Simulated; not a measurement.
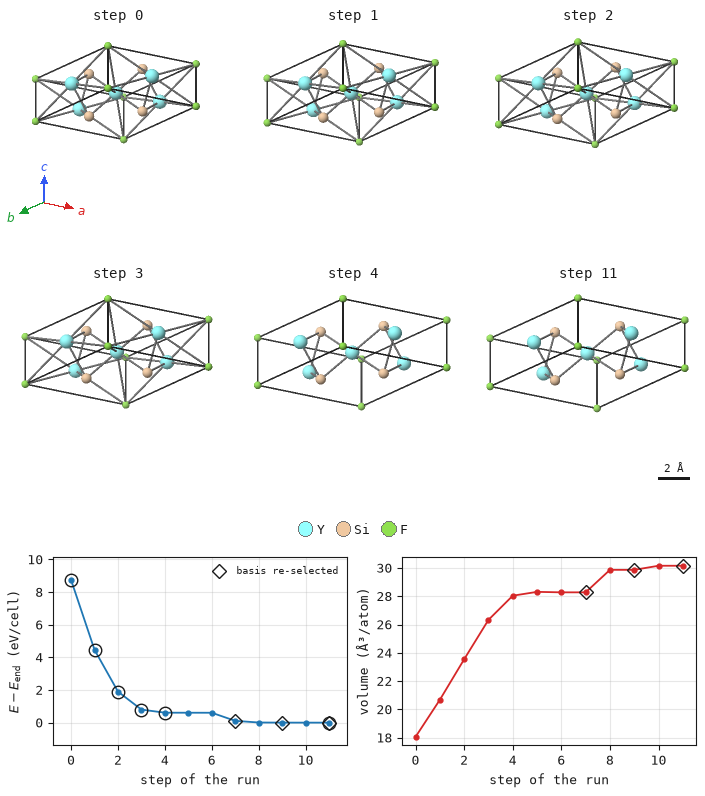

Frames of a relaxation of solid Y3Si2F (a generated structure, set up in P6/mmm) (coarse preliminary run), marked on the history of the run. Style: ball-and-stick. Shown: the cell of the calculation, from a free direction.

Level of theory: DFT PBE, scalar-relativistic, plane waves, PAW.

The input:
```yaml
crystal:
  lattice:
    - [6.13646248, 0.0, 0.0]
    - [-3.06823124, 5.3143324, 0.0]
    - [0.0, 0.0, 3.32206976]
  atoms:
    - { symbol: "Y", position: [0.5, 0.0, 0.5] }
    - { symbol: "Y", position: [0.5, 0.5, 0.5] }
    - { symbol: "Y", position: [0.0, 0.5, 0.5] }
    - { symbol: Si, position: [0.33333333, 0.66666667, 0.0] }
    - { symbol: Si, position: [0.66666667, 0.33333333, 0.0] }
    - { symbol: F, position: [0.0, 0.0, 0.0] }
basis:
  ecutwfc: 420
kpoints:
  mp_grid: { grid: [3, 3, 6] }
hamiltonian:
  xc: pbe
scf:
  occupations: { method: gaussian, width: 0.1 }
  lower_state_search: "off"
output:
  forces: true
  stress: true
  eigenvalues: true
relax:
  adjacent_minimum: "off"
  f_tol: 0.04
  max_steps: 70
  cell: { stress_tol: 0.4 }
```

Command:
```bash
dft run input.yaml --threads 1 --pin off --max-ram 2560MiB --backend cpu --events-out ev --progress --plain --runs-dir out
```

Q: Describe the path.

A: After 8 accepted moves (11 points after the start) the energy has fallen by 8.741 eV per cell of the calculation. All forces vanish by symmetry, so only the cell relaxes. Pressure: 56.19 GPa at the start and −0.06 GPa at the end. At 3 points the geometry stayed and the basis and grid were re-selected for the new cell (energy shift of 0.496 eV per cell of the calculation at most each time). No atom moves by more than 0.005 Å relative to the cell. The drawn cell changes as follows: a = b 6.136 → 7.445 Å (+21.3 %), c 3.322 → 3.769 Å (+13.5 %); the volume changes by +67.0 %. Among the contacts that change: Y1–F6 3.489 → 4.172 Å, Y1–Y2 3.068 → 3.723 Å, Y1–Y1 3.322 → 3.769 Å, Y1–Si4 2.428 → 2.858 Å. Bond angles that change, for instance: Si4–Y1–Si5 93.7° → 97.5°, Si4–Y1–Si4 86.3° → 82.5°, Y1–Si4–Y1 86.3° → 82.5°. The space group stays P6/mmm (No. 191). Energy changes below include the shifts from bases selected anew. From step 0 to 1: volume +14.5 %, energy −4.281 eV per cell of the calculation. From step 1 to 2: volume +13.9 %, energy −2.560 eV per cell of the calculation. From step 2 to 3: volume +11.8 %, energy −1.102 eV per cell of the calculation. From step 3 to 4: volume +6.5 %, energy −0.188 eV per cell of the calculation. From step 4 to 11: volume +7.6 %, energy −0.611 eV per cell of the calculation.

Cost: the PBE cell relaxation behind this (6 atoms in its input) took 39 s of wall time on one thread of Arm Neoverse V2, with a peak memory of 0.41 GiB. The host was shared, and the program was a development build.
